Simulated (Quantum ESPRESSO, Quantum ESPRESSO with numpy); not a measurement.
# Carriers in Cd2SeS (invented, CuAu-ordered zincblende type), part 6 of 7

How do electrons and holes move in Cd2SeS (invented, CuAu-ordered zincblende type)? Find the band edges, their curvature and the transport coefficients against doping.

Quantum ESPRESSO 7.5; DFT PBE, scalar-relativistic, plane waves, GBRV ultrasoft pseudopotentials.

So far, gap on the ground-state mesh (eV): step 2 (a first look on a coarse mesh) 0.798; step 3 (relaxing the structure) 0.684. The relaxed cell has a = 4.284, c = 6.058 Å (conventional setting).

## 7. Curvature at the band edges

The curvature is taken from levels at small steps around each extremum, in 13 directions and at two step lengths.

bands.in reads:

```
&CONTROL
  verbosity = 'high'
  calculation = 'bands'
  prefix      = 'x'
  outdir      = './tmp'
  pseudo_dir  = './pseudo'
/
&SYSTEM
  nbnd = 28
  ibrav       = 0
  nat         = 4
  ntyp        = 3
  ecutwfc     = 40.0
  ecutrho     = 240.0
  occupations = 'fixed'
/
&ELECTRONS
  diago_full_acc = .true.
  diago_thr_init = 1.0d-9
  conv_thr         = 1.0d-12
  mixing_beta      = 0.7
  electron_maxstep = 100
/
ATOMIC_SPECIES
 S      32.0600  S.upf
 Se     78.9710  Se.upf
 Cd    112.4140  Cd.upf
CELL_PARAMETERS angstrom
     4.284436359    0.000000000    0.000000000
     0.000000000    4.284436359    0.000000000
     0.000000000    0.000000000    6.058352114
ATOMIC_POSITIONS crystal
 S      0.000000000   0.000000000   0.000000000
 Se     0.500000000   0.500000000   0.500000000
 Cd     0.000000000   0.500000000   0.238028910
 Cd     0.500000000   0.000000000   0.761971090
K_POINTS crystal
 159
   0.000000000  0.000000000  0.000000000 1
   0.005455114  0.000000000  0.000000000 1
   0.000000000  0.005455114  0.000000000 1
   0.000000000  0.000000000  0.007713733 1
   0.003857348  0.003857348  0.000000000 1
   0.003857348 -0.003857348  0.000000000 1
   0.003857348  0.000000000  0.005454433 1
   0.003857348  0.000000000 -0.005454433 1
      [... 151 more points cut here ...]
```

The run is started by

```bash
$ OMP_NUM_THREADS=1 mpirun -n 4 pw.x -nk 4 -in bands.in > bands.out
```

The log of the run:

```text
[banner, memory and clock lines left out]
Program PWSCF v.7.5

     Atomic positions and unit cell read from directory:
     ./tmp/x.save/

     Message from routine setup:
     using ibrav=0 with symmetry is DISCOURAGED, use correct ibrav instead

     G-vector sticks info

     bravais-lattice index     =            0
     lattice parameter (alat)  =       8.0964  a.u.
     unit-cell volume          =     750.4789 (a.u.)^3
     number of atoms/cell      =            4
     number of atomic types    =            3
     number of electrons       =        36.00
     number of Kohn-Sham states=           28
     kinetic-energy cutoff     =      40.0000  Ry
     charge density cutoff     =     240.0000  Ry
     Exchange-correlation= SLA  PW   PBE  PBE
                           (   1   4   3   4   0   0   0)

     celldm(1)=   8.096411  celldm(2)=   0.000000  celldm(3)=   0.000000
     celldm(4)=   0.000000  celldm(5)=   0.000000  celldm(6)=   0.000000

     crystal axes: (cart. coord. in units of alat)
               a(1) = (   1.000000   0.000000   0.000000 )
               a(2) = (   0.000000   1.000000   0.000000 )
               a(3) = (   0.000000   0.000000   1.414037 )

     reciprocal axes: (cart. coord. in units 2 pi/alat)
               b(1) = (  1.000000  0.000000  0.000000 )
               b(2) = (  0.000000  1.000000  0.000000 )
               b(3) = (  0.000000  0.000000  0.707195 )

     PseudoPot. # 1 for S  read from file:
     ./pseudo/S.upf
     Pseudo is Ultrasoft + core correction, Zval =  6.0
     Using radial grid of  907 points,  6 beta functions with:
                l(1) =   0
                l(2) =   0
                l(3) =   1
                l(4) =   1
                l(5) =   2
                l(6) =   2
     Q(r) pseudized with  8 coefficients,  rinner =    1.300   1.300   1.300
                                                       1.300   1.300

     PseudoPot. # 2 for Se read from file:
     ./pseudo/Se.upf
     Pseudo is Ultrasoft + core correction, Zval =  6.0
     Using radial grid of  877 points,  6 beta functions with:
                l(1) =   0
                l(2) =   0
                l(3) =   1
                l(4) =   1
                l(5) =   2
                l(6) =   2
     Q(r) pseudized with  8 coefficients,  rinner =    1.300   1.300   1.300
                                                       1.300   1.300

     PseudoPot. # 3 for Cd read from file:
     ./pseudo/Cd.upf
     Pseudo is Ultrasoft + core correction, Zval = 12.0
     Using radial grid of  889 points,  6 beta functions with:
                l(1) =   0
                l(2) =   0
                l(3) =   1
                l(4) =   1
                l(5) =   2
                l(6) =   2
     Q(r) pseudized with  6 coefficients,  rinner =    1.000   1.000   1.000
                                                       1.000   1.000

     atomic species   valence    mass     pseudopotential
     S                 6.00    32.06000     S ( 1.00)
     Se                6.00    78.97100     Se( 1.00)
     Cd               12.00   112.41400     Cd( 1.00)

      8 Sym. Ops. (no inversion) found

   Cartesian axes

     site n.     atom                  positions (alat units)
         1        S      tau(   1) = (   0.0000000   0.0000000   0.0000000  )
         2        Se     tau(   2) = (   0.5000000   0.5000000   0.7070186  )
         3        Cd     tau(   3) = (   0.0000000   0.5000000   0.3365817  )
         4        Cd     tau(   4) = (   0.5000000   0.0000000   1.0774554  )

   Crystallographic axes

     site n.     atom                  positions (cryst. coord.)
         1        S      tau(   1) = (  0.0000000  0.0000000  0.0000000  )
         2        Se     tau(   2) = (  0.5000000  0.5000000  0.5000000  )
         3        Cd     tau(   3) = (  0.0000000  0.5000000  0.2380289  )
         4        Cd     tau(   4) = (  0.5000000  0.0000000  0.7619711  )

     number of k points=   159
                       cart. coord. in units 2pi/alat
        k(    1) = (   0.0000000   0.0000000   0.0000000), wk =   0.0125786
        k(    2) = (   0.0054551   0.0000000   0.0000000), wk =   0.0125786
        k(    3) = (   0.0000000   0.0054551   0.0000000), wk =   0.0125786
        k(    4) = (   0.0000000   0.0000000   0.0054551), wk =   0.0125786
        k(    5) = (   0.0038573   0.0038573   0.0000000), wk =   0.0125786
        k(    6) = (   0.0038573  -0.0038573   0.0000000), wk =   0.0125786
        [...]

                       cryst. coord.
        k(    1) = (   0.0000000   0.0000000   0.0000000), wk =   0.0125786
        k(    2) = (   0.0054551   0.0000000   0.0000000), wk =   0.0125786
        k(    3) = (   0.0000000   0.0054551   0.0000000), wk =   0.0125786
        k(    4) = (   0.0000000   0.0000000   0.0077137), wk =   0.0125786
        k(    5) = (   0.0038573   0.0038573   0.0000000), wk =   0.0125786
        k(    6) = (   0.0038573  -0.0038573   0.0000000), wk =   0.0125786
        [...]

     Dense  grid:    47029 G-vectors     FFT dimensions: (  40,  40,  60)

     Smooth grid:    25739 G-vectors     FFT dimensions: (  36,  36,  48)

     Dynamical RAM for                 wfc:       1.37 MB

     Dynamical RAM for     wfc (w. buffer):       1.37 MB

     Dynamical RAM for           str. fact:       2.15 MB

     Dynamical RAM for           local pot:       0.00 MB

     Dynamical RAM for          nlocal pot:       3.52 MB

     Dynamical RAM for                qrad:       3.73 MB

     Dynamical RAM for          rho,v,vnew:       4.35 MB

     Dynamical RAM for           G-vectors:       2.89 MB

     Dynamical RAM for          h,s,v(r/c):       0.14 MB

     Dynamical RAM for          <psi|beta>:       0.03 MB

     Dynamical RAM for                 psi:       2.74 MB

     Dynamical RAM for                hpsi:       2.74 MB

     Dynamical RAM for                spsi:       2.74 MB

     Dynamical RAM for      wfcinit/wfcrot:       2.76 MB

     Dynamical RAM for           addusdens:      34.26 MB

     Check: negative core charge=   -0.000001

     The potential is recalculated from file :
     ./tmp/x.save/charge-density

     negative rho (up, down):  4.399E-02 0.000E+00
     Starting wfcs are   26 randomized atomic wfcs +    2 random wfcs

     Band Structure Calculation
     Davidson diagonalization with overlap

     Computing kpt #:     1  of    40 on this pool

     Computing kpt #:     2  of    40 on this pool

     Computing kpt #:     3  of    40 on this pool

     Computing kpt #:     4  of    40 on this pool

     Computing kpt #:     5  of    40 on this pool

     Computing kpt #:     6  of    40 on this pool

     Computing kpt #:     7  of    40 on this pool

     Computing kpt #:     8  of    40 on this pool

     Computing kpt #:     9  of    40 on this pool

     Computing kpt #:    10  of    40 on this pool

     Computing kpt #:    11  of    40 on this pool

     Computing kpt #:    12  of    40 on this pool

     Computing kpt #:    13  of    40 on this pool

     Computing kpt #:    14  of    40 on this pool

     Computing kpt #:    15  of    40 on this pool

     Computing kpt #:    16  of    40 on this pool

[...]
Computing kpt #:    33  of    40 on this pool

     Computing kpt #:    34  of    40 on this pool

     Computing kpt #:    35  of    40 on this pool

     Computing kpt #:    36  of    40 on this pool

     Computing kpt #:    37  of    40 on this pool

     Computing kpt #:    38  of    40 on this pool

     Computing kpt #:    39  of    40 on this pool

     Computing kpt #:    40  of    40 on this pool

     ethr =  1.00E-09,  avg # of iterations = 40.2

     End of band structure calculation

          k = 0.0000 0.0000 0.0000 (  3227 PWs)   bands (ev):

    -7.3580  -6.8794  -2.7985  -2.7985  -2.7961  -2.6133  -2.5344  -2.5344
    -2.4331  -2.4323  -2.3675  -2.0698   1.0501   3.1116   3.1116   4.8514
     4.8978   4.8978   5.5820   8.2950   8.8284  11.0774  11.0774  11.0833
    13.7883  14.9845  14.9845  15.1386

          k = 0.0055 0.0000 0.0000 (  3227 PWs)   bands (ev):

    -7.3580  -6.8794  -2.7985  -2.7985  -2.7961  -2.6133  -2.5344  -2.5344
    -2.4330  -2.4323  -2.3675  -2.0697   1.0501   3.1110   3.1117   4.8511
     4.8945   4.8977   5.5852   8.2958   8.8289  11.0768  11.0776  11.0837
    13.7878  14.9829  14.9835  15.1399

          k = 0.0000 0.0055 0.0000 (  3227 PWs)   bands (ev):

    -7.3580  -6.8794  -2.7985  -2.7985  -2.7961  -2.6133  -2.5344  -2.5344
    -2.4330  -2.4323  -2.3675  -2.0697   1.0501   3.1110   3.1117   4.8511
     4.8945   4.8977   5.5852   8.2958   8.8289  11.0768  11.0776  11.0837
    13.7878  14.9829  14.9835  15.1399

          k = 0.0000 0.0000 0.0055 (  3227 PWs)   bands (ev):

    -7.3580  -6.8795  -2.7985  -2.7985  -2.7961  -2.6133  -2.5344  -2.5344
    -2.4331  -2.4323  -2.3675  -2.0700   1.0505   3.1118   3.1118   4.8485
     4.8975   4.8975   5.5851   8.2953   8.8285  11.0779  11.0779  11.0824
    13.7875  14.9832  14.9832  15.1399

     [... levels at further points cut ...]
          k = 0.0315-0.5315-0.3851 (  3193 PWs)   bands (ev):

    -7.0272  -6.9605  -2.7182  -2.7119  -2.6913  -2.6904  -2.4122  -2.4079
    -2.4042  -2.4022  -2.1807  -2.1015   0.6644   0.8708   3.8744   4.0917
     4.1764   4.4063   7.4239   7.6296  11.3600  11.4599  11.6187  11.6553
    11.8988  12.4553  15.1358  15.3606

     XML data file, pseudopotentials, collected wavefunctions
```

Elapsed: 98 s, on 4 MPI ranks of Arm Neoverse N1, shared host; peak memory 0.09 GiB.

This step gave:

```yaml
gap: 0.6842 eV
least_direct_gap_at_the_extrema: 0.6842 eV
```

Principal masses from central differences at 0.008 and 0.03 1/Å; none where several bands meet, where no mass tensor could be fitted or where the gap at the point is too small for a parabola; 0.04 and 0.08 1/Å away from Γ, extrapolated to zero step, since the plane-wave count jumps with k. Band extrema:

```csv
band,point,k1,k2,k3,valleys in the zone,degeneracy,E - E_VBM (eV),direct gap there (eV),m1 (m_e),m2 (m_e),m3 (m_e),DOS mass of one valley (m_e),conductivity mass (m_e),non-parabolicity (1/eV)
conduction,Γ,0,0,0,1,1,0.6842,0.6842,0.0774,0.0774,0.0802,0.0783,0.0783,1.4
valence,Γ,0,0,0,1,2,0,0.6842,-,-,-,-,-,-
valence,R,0,-0.5,0.5,2,1,-0.4557,2.919,0.227,2.98,18,2.3,0.627,-
```

Cartesian directions of the cell. Directional masses, by row:

```csv
band,point,branch from the edge,offset from the edge (eV),m along 100 (m_e),m along 010 (m_e),m along 001 (m_e),m along 110 (m_e),m along 101 (m_e),m along 011 (m_e),m along 111 (m_e)
conduction,Γ,1,0,0.0774,0.0774,0.0802,0.0774,0.0788,0.0788,0.0783
valence,Γ,1,0,3.64,3.64,0.796,0.75,1.31,1.31,0.764
valence,Γ,2,0,0.0741,0.0741,0.796,0.0804,0.14,0.14,0.117
valence,Γ,3,0.0463,0.769,0.769,0.0836,0.77,0.146,0.146,0.198
valence,R,1,0,0.227,2.99,17,0.422,0.449,5.09,0.628
```

The band alignment (eV, zero at the valence-band maximum):

```csv
,energy (eV)
conduction Γ,0.68
valence Γ,0.00
valence Γ,0.00
valence Γ,-0.05
valence R,-0.46
```

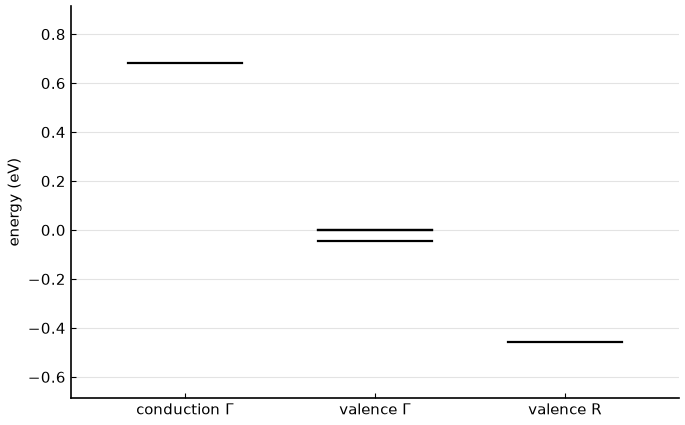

Band alignment.

The refined gap is 0.684 eV, within a few meV of the value on the ground-state mesh.

## 8. Boltzmann transport at constant relaxation time

The bands are interpolated by star functions and summed on a fine mesh. With rigid bands and one relaxation time τ, the Seebeck coefficient is free of τ and the conductivities scale with it.

This step: DFT PBE, scalar-relativistic, plane waves, GBRV ultrasoft pseudopotentials (Quantum ESPRESSO with numpy post-processing).

This step gave:

```yaml
hole_density_of_states_mass_at_300_k: 1.79 m_e, all valleys
electron_density_of_states_mass_at_300_k: 0.0901 m_e, all valleys; rough where light
gap_used: 0.6842 eV
```

(Continued in part 7 of 7.)

[Launcher and loader lines and one remark on files are left out of these logs.]

[Logs are printed without paths, hosts, clocks, repeated set-up lines and the standing remarks that a program may print on its own settings, such as how far it seeks lower states.]

[Hosts, paths, dates, database ids (printed as entryN), source tags and the programs' standing remarks are cut or masked in the printed files.]
